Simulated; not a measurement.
# CH₄N₂O: what the fields show

```csv
atom,x (Å),y (Å),z (Å)
H,-0.4058,-1.8669,0.3726
N,-0.3478,-1.1726,-0.3507
C,-0.0433,0.0827,0.0822
O,0.2867,0.8636,-0.9797
N,-0.1114,0.4135,1.3046
H,0.0450,-1.4614,-1.2288
H,0.5015,1.7425,-0.6559
H,0.0750,1.3985,1.4556
```

The reactant side of a reaction path; geometry: PBE0-D4/def2-TZVP.

All numbers below come from an electronic-structure code, RKS PBE0-D4/def2-TZVPP.

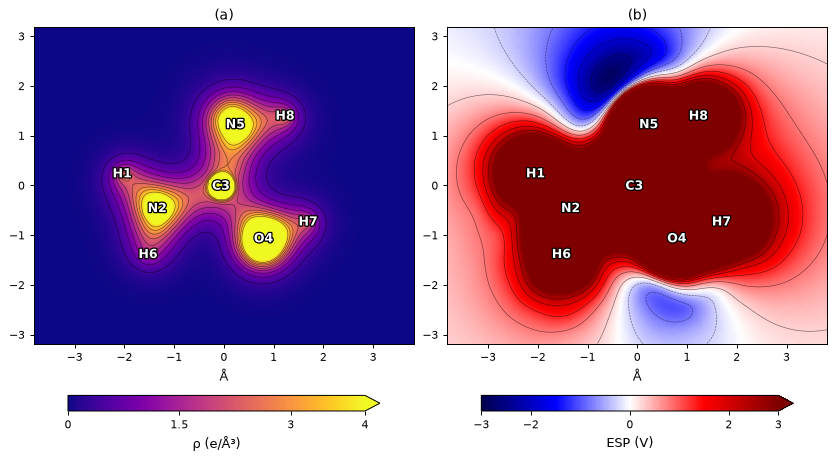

Figure 1. (a) total electron density; (b) electrostatic potential on the plane of atoms C3, N5 and H8.

Describe what can be read from this map.

Answer. Atoms in the plane: H, N, C and O. C–N (1.27 Å): ρ at the midpoint is about 2.9 e/Å³. C–O (1.36 Å): the density is about 2.4 e/Å³ at the midpoint, with its minimum of 2 e/Å³ about 0.5 Å from C. O–H (0.96 Å): the density is about 3.9 e/Å³ at the midpoint. C–N (1.36 Å): ρ at the midpoint is about 2.4 e/Å³. N–H (1.00 Å): ρ is about 3 e/Å³ halfway. In this plane, outside the dense part of the molecule, the potential is most negative (−2.8 V) near N5.

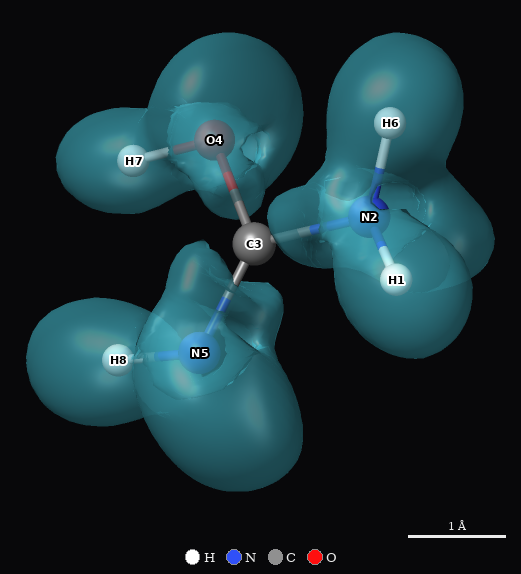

Figure 2. Isosurface of the electron localisation function at 0.75 (cyan), seen at a tilt. Core shells and regions of very low density are left out.

Describe the localisation domains.

Answer. At this value the surface marks out two joined regions spread over several atoms (H, N), in which their bonds and any lone pairs are merged and one joined region spread over several atoms (H, O), in which their bonds and any lone pairs are merged. Along the contacts the grid gives the following. C–N (1.27 Å): the ELF peaks at about 0.90 between the atoms; a multiple bond. C–O (1.36 Å): the ELF peaks at about 0.85 between the atoms, as expected for a shared but strongly polarised pair.

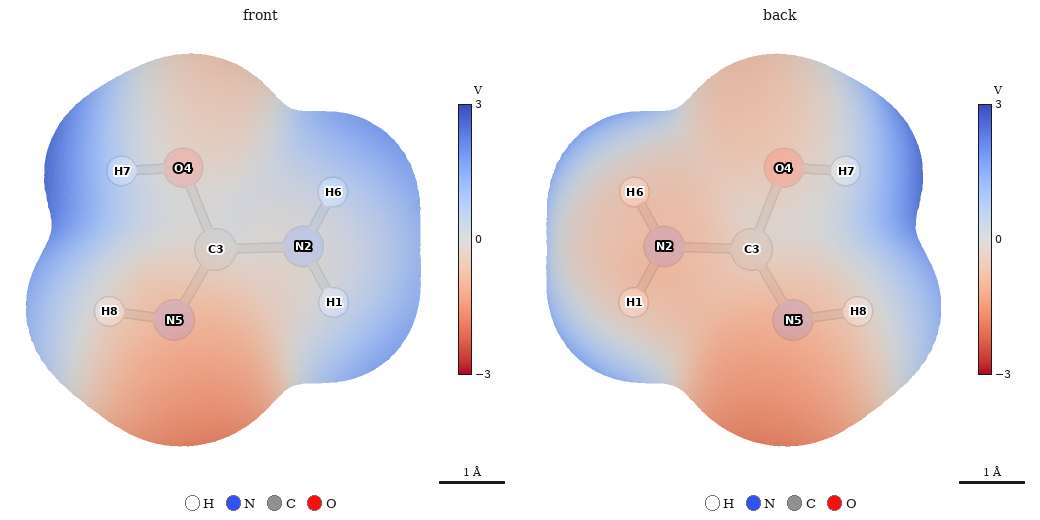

Figure 3. The molecular electrostatic potential painted on the density surface at 0.001 e/bohr³, seen from the front and from behind; the colour scale runs from red (negative) to blue (positive).

Which sites attract a positive test charge, and which a negative one?

Answer. A positive charge is drawn to the negative regions and a negative charge to the positive ones. The most negative region (about −1.7 V) lies over N5, the most positive (about +2.4 V) over H7. N5 is a likely acceptor of a hydrogen bond.

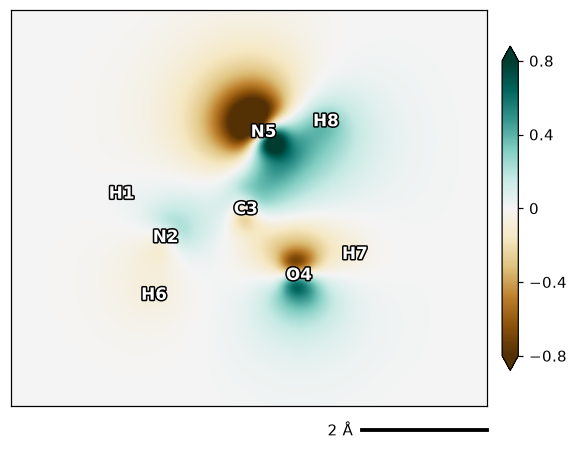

Figure 4. The HOMO−1 on the plane of atoms C3, N5 and H8 (values in Å⁻³ᐟ²; the overall sign is arbitrary).

Describe this orbital and give its energy.

Answer. By Hirshfeld shares it lies mainly on N5 (about 70 %), O4 (about 10 %), C3 (about 10 %) and H8 (about 5 %); largely a lone pair of N5. Its energy is −7.80 eV.

Run time: the PBE0-D4/def2-TZVPP run behind this (8 atoms in its input) took 2.2 s of wall time on 2 threads of Arm Neoverse V1. The command was `dft run in.yaml --threads 2 --pin off --events-out ev --progress --plain --max-ram 4352MiB`. The host was shared with other jobs. The program was a development build.
